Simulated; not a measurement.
# Zn/BN/Cu under bias, part 5 of 5

Aim: the current through Zn/BN/Cu at finite bias, with the potential solved under that bias. The lower electrode is Zn hcp(0001), the upper one Cu fcc(111); the barrier is BN zinc blende(111) (whole bilayers). In the first transport cell, after relaxation, the nearest pair of electrode and barrier is Zn–N at 2.60 Å, at a slant, too long for a bond, at the lower face and Cu–B at 2.48 Å, at a slant, at the upper one. A gap without bonds adds to the barrier. All share a net of side 2.66 Å, which strains the lower electrode by +0.0 %, the upper one by +3.6 % and the barrier by +3.6 %, against typed lattice constants near PBE's. The first steps treat the bulk electrodes alone.

PBE DFT, plane waves, PAW files (the session's first sound run).

So far, transmission at the Fermi level (a spin, zone mean): step 6 (transmission over a wide range of energy) 0.0676.

### Step 7. A repeat with changed settings

This step: PBE DFT, plane waves, PAW files; current against voltage, self-consistent between two reservoirs; changed: scf.lower_state_search = "standard", kpoints.mp_grid.shift = [0.5, 0.5, 0.0].

System of this step: Zn/BN/Cu. The cell holds 28 atoms: 11 Zn, 3 N, 3 B and 11 Cu. Its edges and angles: a = 2.660 Å, b = 2.660 Å, c = 68.446 Å, α = 90.0°, β = 90.0°, γ = 120.0°. Regions: left electrode, 11 atoms (11 Zn); barrier, 6 atoms (3 N and 3 B); right electrode, 11 atoms (11 Cu). Vacuum lies along c.

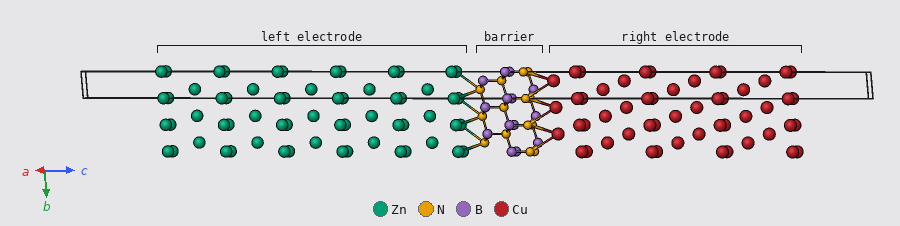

The cell of this step (zinc teal, nitrogen orange, boron purple, copper red). Bonds to atoms that aren't drawn are left out. 1×3×1 cells are drawn. Some periodic images of atoms are drawn too.

This run repeats an earlier one, its twin (the current run, 6 atomic planes between the electrodes), with two settings changed (kpoints.mp_grid.shift, scf.lower_state_search; files written aside). It is meant to test whether the SCF mesh is converged and how the run responds. Where the input is shown as a difference, that is against the step before, not the twin.

Contents of input.yaml:

```yaml
crystal:
  lattice:
    - [2.66, 0.0, 0.0]
    - [-1.33, 2.3036275741, 0.0]
    - [0.0, 0.0, 68.4464667342]
  atoms:
    - { symbol: Zn, position: [0.0, 0.0, 0.1022697056] }
    - { symbol: Zn, position: [0.33333333, 0.66666667, 0.1393248046] }
    - { symbol: Zn, position: [0.0, 0.0, 0.1763799037] }
    - { symbol: Zn, position: [0.33333333, 0.66666667, 0.2134350028] }
    - { symbol: Zn, position: [0.0, 0.0, 0.2504901018] }
    - { symbol: Zn, position: [0.33333333, 0.66666667, 0.2875452009] }
    - { symbol: Zn, position: [0.0, 0.0, 0.3246003] }
    - { symbol: Zn, position: [0.33333333, 0.66666667, 0.361655399] }
    - { symbol: Zn, position: [0.0, 0.0, 0.3987104981] }
    - { symbol: Zn, position: [0.33333333, 0.66666667, 0.4357655971] }
    - { symbol: Zn, position: [0.0, 0.0, 0.4719290915] }
    - { symbol: "N", position: [0.33333333, 0.66666667, 0.5026181224] }
    - { symbol: B, position: [0.66666667, 0.33333333, 0.5090602685] }
    - { symbol: "N", position: [0.66666667, 0.33333333, 0.5327733891] }
    - { symbol: B, position: [0.0, 0.0, 0.5399096341] }
    - { symbol: "N", position: [0.0, 0.0, 0.5633211721] }
    - { symbol: B, position: [0.33333333, 0.66666667, 0.5706407523] }
    - { symbol: Cu, position: [0.66666667, 0.33333333, 0.5990733072] }
    - { symbol: Cu, position: [0.0, 0.0, 0.6293100718] }
    - { symbol: Cu, position: [0.33333333, 0.66666667, 0.659134541] }
    - { symbol: Cu, position: [0.66666667, 0.33333333, 0.6889590102] }
    - { symbol: Cu, position: [0.0, 0.0, 0.7187834794] }
    - { symbol: Cu, position: [0.33333333, 0.66666667, 0.7486079485] }
    - { symbol: Cu, position: [0.66666667, 0.33333333, 0.7784324177] }
    - { symbol: Cu, position: [0.0, 0.0, 0.8082568869] }
    - { symbol: Cu, position: [0.33333333, 0.66666667, 0.8380813561] }
    - { symbol: Cu, position: [0.66666667, 0.33333333, 0.8679058253] }
    - { symbol: Cu, position: [0.0, 0.0, 0.8977302944] }
kpoints:
  mp_grid: { grid: [12, 12, 1], shift: [0.5, 0.5, 0.0] }
scf:
  occupations: { method: fermi_dirac, width: 0.1 }
  max_iter: 150
  lower_state_search: standard
hamiltonian:
  xc: pbe
output:
  current_voltage:
    bias: [0.5, 2.0, -0.5, -2.0]
    kmesh: [24, 24]
    leads: [[4, 6], [22, 23]]
    electrode_ends: [10, 17]
  write_potential: true
  write_density: true
  volumetric_format: npy
```

On the command line:

```sh
dft run input.yaml --threads 4 --pin off --max-ram 16384MiB --backend cpu --events-out ev --progress --plain --runs-dir out
```

Numbers of over 12 decimals in the logs are rounded to 6 here.

Log:

```text
Warning: crystal.symmetry: narrowed to the stabiliser of the k-point mesh — unitary ops 6 → 2; excluded 4 operations that carry a point of the 12×12×1 mesh (shift [0.5, 0.5, 0]) off the mesh (the run samples exactly the mesh kpoints.mp_grid names, as under crystal.symmetry.detect: false, and its converged state has the mesh's symmetry, not the crystal's; ε∞, the Born charges and the force constants of a linear response (`dielectric:` by the response, `phonons.method: dfpt`) are averaged over those of the crystal's operations that the state keeps within a tolerance, where `mesh_tensors`, `unaveraged_element` or `gamma_mean_max_change_ev_ang2` stands beside them; [rest of the remark cut]
[...]
Crystal: 28 atoms, lattice volume = 419.416 Å³
Basis set: ecut = 420 eV, 8383 PW (Γ)
Bands: 219, of which v1, the nominal top of the filled ones, is band 183 counted from 1 (182 counted from 0)
Symmetry: 2 space group operations
k-points: 42 of 144 (time reversal used)
[...]
SCF iter   1: F=—  HF=-111009.407365 eV  |F-HF|=—  |Δ(HF+E_count)|=         —  Δρ=6.79e-3  dr2=2.16e1  ethr=1.77e-3  ⟨swp⟩=7.1  Hψ=38249  notcnv=0  defer=337
[...]
SCF iter  12: F=-111009.227563 eV  HF=-111009.227563 eV  |F-HF|=2.67e-8  |Δ(HF+E_count)|=   3.17e-9  Δρ=1.61e-6  dr2=2.89e-8  ethr=2.74e-11  ⟨swp⟩=2.8  Hψ=19215  notcnv=0
SCF 1 converged in 12 iterations: F = -111009.227563 eV  dr2 = 2.89e-8
[...]
bias +0 V, iteration  1: dr2 5.45e-2 eV, mean Fermi level 9.7473 eV
bias +0 V, iteration  2: dr2 1.16e-2 eV, mean Fermi level 9.7456 eV
bias +0 V, iteration  3: dr2 6.80e-3 eV, mean Fermi level 9.7477 eV
bias +0 V, iteration  4: dr2 2.30e-3 eV, mean Fermi level 9.7480 eV
bias +0 V, iteration  5: dr2 1.11e-3 eV, mean Fermi level 9.7485 eV
bias +0 V, iteration  6: dr2 1.69e-5 eV, mean Fermi level 9.7484 eV
bias +0 V, iteration  7: dr2 1.27e-5 eV, mean Fermi level 9.7485 eV
bias +0 V, iteration  8: dr2 4.51e-6 eV, mean Fermi level 9.7484 eV
bias +0 V, iteration  9: dr2 5.05e-7 eV, mean Fermi level 9.7484 eV
bias +0 V, iteration 10: dr2 5.68e-8 eV, mean Fermi level 9.7484 eV
bias +0.5 V, iteration  1: dr2 6.48e1 eV, mean Fermi level 9.8055 eV
bias +0.5 V, iteration  2: dr2 2.53e1 eV, mean Fermi level 9.7767 eV
bias +0.5 V, iteration  3: dr2 8.58e-1 eV, mean Fermi level 9.7508 eV
bias +0.5 V, iteration  4: dr2 8.21e-2 eV, mean Fermi level 9.7342 eV
bias +0.5 V, iteration  5: dr2 6.84e-3 eV, mean Fermi level 9.7322 eV
bias +0.5 V, iteration  6: dr2 4.72e-4 eV, mean Fermi level 9.7321 eV
bias +0.5 V, iteration  7: dr2 1.20e-4 eV, mean Fermi level 9.7324 eV
bias +0.5 V, iteration  8: dr2 2.47e-5 eV, mean Fermi level 9.7323 eV
bias +0.5 V, iteration  9: dr2 1.19e-5 eV, mean Fermi level 9.7322 eV
bias +0.5 V, iteration 10: dr2 2.83e-6 eV, mean Fermi level 9.7323 eV
bias +0.5 V, iteration 11: dr2 1.80e-7 eV, mean Fermi level 9.7323 eV
bias +0.5 V, iteration 12: dr2 9.07e-8 eV, mean Fermi level 9.7323 eV
bias +2 V, iteration  1: dr2 2.69e2 eV, mean Fermi level 9.7990 eV
bias +2 V, iteration  2: dr2 1.06e2 eV, mean Fermi level 9.7500 eV
bias +2 V, iteration  3: dr2 1.07e1 eV, mean Fermi level 9.7419 eV
bias +2 V, iteration  4: dr2 2.59e-1 eV, mean Fermi level 9.6955 eV
bias +2 V, iteration  5: dr2 2.32e-2 eV, mean Fermi level 9.6829 eV
bias +2 V, iteration  6: dr2 2.44e-2 eV, mean Fermi level 9.6938 eV
bias +2 V, iteration  7: dr2 1.47e-2 eV, mean Fermi level 9.6954 eV
bias +2 V, iteration  8: dr2 8.20e-4 eV, mean Fermi level 9.6942 eV
bias +2 V, iteration  9: dr2 5.83e-5 eV, mean Fermi level 9.6939 eV
bias +2 V, iteration 10: dr2 2.89e-5 eV, mean Fermi level 9.6938 eV
bias +2 V, iteration 11: dr2 7.06e-6 eV, mean Fermi level 9.6940 eV
bias +2 V, iteration 12: dr2 1.14e-6 eV, mean Fermi level 9.6940 eV
bias +2 V, iteration 13: dr2 5.24e-7 eV, mean Fermi level 9.6939 eV
bias +2 V, iteration 14: dr2 7.20e-8 eV, mean Fermi level 9.6939 eV
bias -0.5 V, iteration  1: dr2 1.11e-2 eV, mean Fermi level 9.7637 eV
bias -0.5 V, iteration  2: dr2 5.02e-3 eV, mean Fermi level 9.7644 eV
bias -0.5 V, iteration  3: dr2 2.09e-4 eV, mean Fermi level 9.7648 eV
bias -0.5 V, iteration  4: dr2 1.44e-4 eV, mean Fermi level 9.7659 eV
[...]
bias -2 V, iteration  2: dr2 1.10e2 eV, mean Fermi level 9.7633 eV
bias -2 V, iteration  3: dr2 9.27e0 eV, mean Fermi level 9.8149 eV
bias -2 V, iteration  4: dr2 4.67e-1 eV, mean Fermi level 9.8154 eV
bias -2 V, iteration  5: dr2 2.20e-2 eV, mean Fermi level 9.8237 eV
bias -2 V, iteration  6: dr2 7.44e-3 eV, mean Fermi level 9.8244 eV
bias -2 V, iteration  7: dr2 3.50e-3 eV, mean Fermi level 9.8259 eV
bias -2 V, iteration  8: dr2 7.04e-4 eV, mean Fermi level 9.8250 eV
bias -2 V, iteration  9: dr2 1.46e-4 eV, mean Fermi level 9.8248 eV
bias -2 V, iteration 10: dr2 5.93e-5 eV, mean Fermi level 9.8249 eV
bias -2 V, iteration 11: dr2 9.97e-6 eV, mean Fermi level 9.8249 eV
bias -2 V, iteration 12: dr2 1.65e-6 eV, mean Fermi level 9.8250 eV
bias -2 V, iteration 13: dr2 8.30e-8 eV, mean Fermi level 9.8250 eV
transmission: 649 of 6437 steps passed
transmission: 1289 of 6437 steps passed
[...]
transmission: 6437 of 6437 steps passed
[...]
SCF converged after 12 iterations
Free energy (F): -111009.227563 eV
[...]
Internal energy: -111009.007083 eV  (E = F + TS)
E sigma→0 (E₀):  -111009.117323 eV
Entropy (-TS):   -0.220481 eV (-7.874 meV/atom)
Fermi energy:    9.742321 eV
[...]
--- Band table (eV; the first three rows and the last of 42) ---
  k-point 0: bands = [... 179 lower, 7.9986, 8.0545, 8.0678, 8.1655, 8.1983, 8.2103, 8.2265, 8.4862, ... 32 higher]
  k-point 1: bands = [... 179 lower, 8.0147, 8.0596, 8.1674, 8.1865, 8.2254, 8.3549, 8.6182, 9.0597, ... 32 higher]
  k-point 2: bands = [... 179 lower, 8.1847, 8.1929, 8.2440, 8.3544, 8.6049, 9.0142, 9.1278, 9.7697, ... 32 higher]
  k-point 41: bands = [... 179 lower, 9.3657, 9.4375, 9.6532, 9.9124, 10.2443, 10.3341, 10.3510, 10.5067, ... 32 higher]
--- Current–voltage curve ---
[...]
electrodes : end at 32.30 and 41.00 Å
  density    : 251 bands, filled at a thermal energy of 1.000e-1 eV; current at 300 K
[...]
-0.5    -2.2347e-6          -2.2434e-6           -2.2348e-6      6.1684e-11     -0.459          -5.78e-4           65.7   9
        -2    -8.3354e-6          -8.3783e-6           -8.3354e-6       2.0504e-9     -1.849          -1.51e-3           53.6   13
  At 0 V the conductance is 4.6045e-6 S, 7.5143e13 S/m².
[...]
```

It took 66 min on 4 threads of Arm Neoverse V1, shared host; peak memory 5.1 GiB.

Numbers from this step:

```yaml
free_energy: -111009.2276 eV
fermi_energy: 9.742 eV
conductance_at_zero_bias: 7.51e13 S/m²
```

Checks by voltage:

```
bias (V)  current density (ampere/m²)  current on every other mesh point (ampere)  drop across the junction (V)  electrons moved  electrons in bound states  misfit, lower lead (eV)  misfit, upper lead (eV)  iterations
      -2                     -1.36e14                                    -8.38e-6                        -1.849         -0.00151                    3.44e-4                  0.02592                  0.05356          13
    -0.5                     -3.65e13                                    -2.24e-6                       -0.4592         -5.78e-4                    1.90e-5                  0.06569                  0.06514           9
       0                            0                                           0                             0                0                          0                   0.0825                  0.06816          10
     0.5                      3.77e13                                     2.33e-6                        0.4587          9.09e-4                    2.05e-5                  0.08921                  0.07137          12
       2                      1.39e14                                     8.32e-6                         1.855         0.007284                    0.01123                   0.1093                  0.07509          14
```

Cell area 6.128 Å^2. Table of current through one cell by bias:

```
bias (V)  current through one cell (μA)
   -2.00                          -8.34
   -0.50                          -2.23
    0.00                              0
    0.50                           2.31
    2.00                           8.52
```

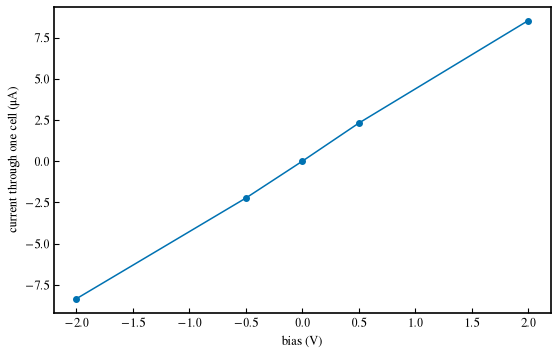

Current through one cell, plotted against bias.

Bias 0 V. The transmission and channels, zone mean by energy, zero at the mean Fermi level:

```
energy (eV)  transmission  channels, left  channels, right
     -0.259        0.0763           0.668            0.818
     -0.233        0.0746           0.668            0.818
     -0.207        0.0724           0.668            0.818
     -0.181        0.0667           0.648            0.814
     -0.155        0.0654           0.648            0.807
     -0.129        0.0644           0.648            0.807
     -0.103        0.0632           0.641            0.828
     -0.078        0.0621           0.616            0.828
     -0.052        0.0605           0.595            0.828
     -0.026        0.0598           0.595            0.828
      0.000        0.0593           0.616            0.828
      0.026        0.0588           0.616            0.870
      0.052        0.0584           0.616            0.891
      0.078        0.0579           0.616            0.891
      0.103        0.0569           0.595            0.891
      0.129        0.0556           0.585            0.891
      0.155        0.0485           0.575            0.880
      0.181        0.0482           0.575            0.880
      0.207        0.0480           0.580            0.880
      0.233        0.0479           0.613            0.880
      0.259        0.0476           0.613            0.880
```

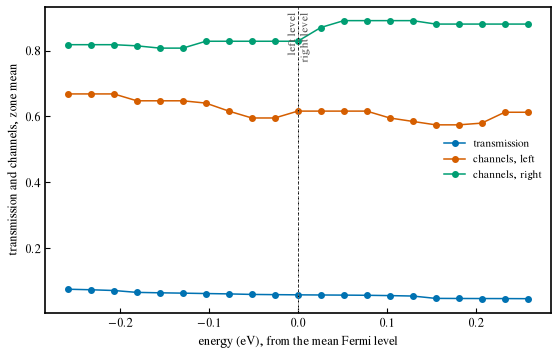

Transmission and channels, zone mean, plotted against energy.

Bias 2 V. The transmission and channels, zone mean by energy, zero at the mean Fermi level:

```
energy (eV)  transmission  channels, left  channels, right
     -1.189         0.150           0.809            0.818
     -1.112         0.153           0.809            0.818
     -1.008         0.137           0.825            0.828
     -0.905         0.129           0.845            0.884
     -0.801         0.118           0.851            0.891
     -0.698         0.112           0.856            0.880
     -0.595        0.0968           0.856            0.870
     -0.491        0.0920           0.783            0.870
     -0.388        0.0867           0.783            0.880
     -0.310        0.0834           0.804            0.880
     -0.207        0.0596           0.814            0.859
     -0.103        0.0566           0.731            0.911
      0.000        0.0433           0.752            0.901
      0.103        0.0397           0.720            0.901
      0.207        0.0354           0.752            0.901
      0.310        0.0228           0.752            0.891
      0.388        0.0172           0.752            0.870
      0.491        0.0149           0.720            0.870
      0.595        0.0109           0.717            0.854
      0.698       0.00963           0.668            0.875
      0.801       0.00746           0.648            0.885
      0.905       0.00530           0.595            0.844
      1.008       0.00465           0.616            0.812
      1.112       0.00448           0.575            0.812
      1.189       0.00472           0.613            0.802
```

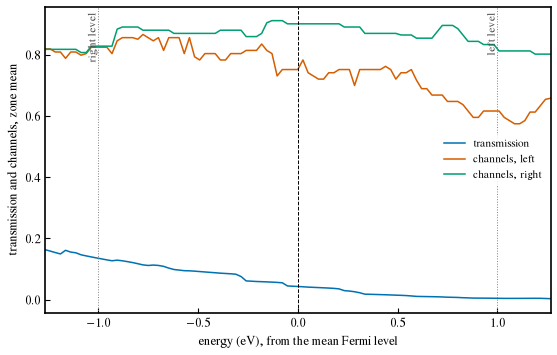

Transmission and channels, zone mean against energy.

Bias -2 V. Table of transmission and channels, zone mean by energy, zero at the mean Fermi level:

```
energy (eV)  transmission  channels, left  channels, right
     -1.189         0.105           0.668             1.72
     -1.163         0.116           0.668             1.65
     -1.112         0.105           0.648             1.68
     -1.086         0.124           0.648             1.66
     -1.008         0.119           0.616             1.64
     -0.905        0.0933           0.616             1.74
     -0.801        0.0855           0.585             2.12
     -0.750        0.0827           0.575             2.18
     -0.698        0.0796           0.613             2.00
     -0.595        0.0718           0.658            0.998
     -0.491        0.0647           0.710            0.554
     -0.388        0.0590           0.814            0.616
     -0.310        0.0553           0.762            0.627
     -0.207        0.0517           0.793            0.627
     -0.103        0.0488           0.752            0.674
      0.000        0.0488           0.898            0.715
      0.103        0.0465           0.929            0.715
      0.207        0.0454           0.932            0.736
      0.310        0.0427           0.995            0.757
      0.388        0.0410           0.995            0.809
      0.491        0.0395            1.07            0.819
      0.595        0.0379            1.15            0.818
      0.698        0.0371            1.15            0.818
      0.801        0.0304            1.13            0.828
      0.905        0.0302            1.14            0.828
      1.008        0.0320            1.15            0.891
      1.112        0.0243            1.11            0.880
      1.189        0.0242            1.19            0.880
```

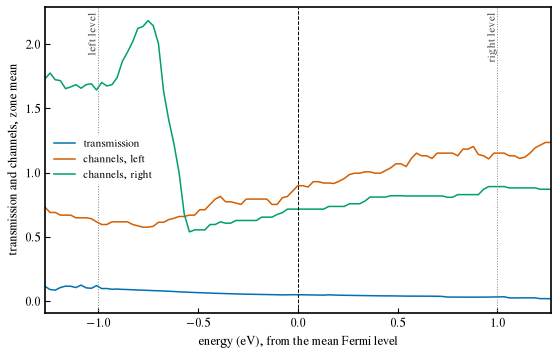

Transmission and channels, zone mean against energy.

Table of Hartree potential energy less that at 0 V, planar mean by z:

```
z (Å)  0.5 V (eV)  2 V (eV)  -0.5 V (eV)  -2 V (eV)
    0     -0.0231   -0.0795      0.00854     0.0525
   10       0.230     0.932       -0.230     -0.912
   20       0.217     0.879       -0.210     -0.848
   30       0.215     0.903       -0.208     -0.881
   40      -0.241    -0.982        0.246       1.05
   50      -0.242    -0.974        0.248      0.995
   60      -0.265     -1.05        0.267       1.08
```

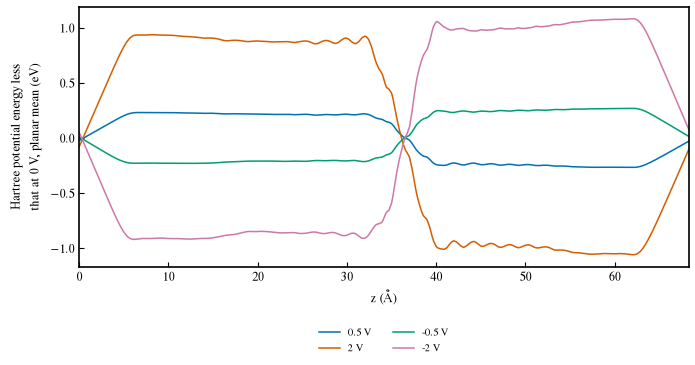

Hartree potential energy less that at 0 V, planar mean, plotted against z.

The zero-bias conductance is 7.5e13 S/m² against 7.8e13 S/m² in the twin: a change of -3 %, at 2.2 times the CPU time.

### Step 8. Outcome

* conductance at zero bias: 7.8e13 S/m²
* current density at -2 V: -1.4e14 A/m²
* current density at -0.5 V: -3.8e13 A/m²
* current density at +0.5 V: 3.9e13 A/m²
* current density at +2 V: 1.5e14 A/m²

**Reading.** At 2 V the junction carries 1.5e14 A/m². Against the linear law (zero-bias conductance times bias) the currents are 0.89 (-2 V), 0.98 (-0.5 V), 1.0 (+0.5 V) and 0.94 (+2 V) times as large. A transmission of 0.068 across 8.7 Å is too high for tunnelling deep in a gap, so the spacer works as a low barrier at best. The forward current is 1.0 times the reverse one at ±0.5 V and 1.1 times the reverse one at ±2 V. On every other mesh point the current differs by up to 3.4 %, and the leads' misfit reaches 88 meV; ratios near 1 within such errors aren't resolved. At +2 V states bound at the junction, filled by the side they lie on, hold more charge than the bias moved, so the potential there rests on that rule. Between 91 and 92 % of the bias drops across the junction. No spin-orbit coupling, phonons, disorder or image charges enter; the interfaces are ordered, one cell wide and lattice-matched by strain. Semilocal gaps are too small, which can bring a band edge of the barrier nearer to the Fermi level than it is.

[Logs are printed without paths, hosts, clocks, repeated set-up lines and the standing remarks that a program may print on its own settings, such as how far it seeks lower states.]

[Hosts, paths, dates, database ids (printed as entryN), source tags and the programs' standing remarks are cut or masked in the printed files.]
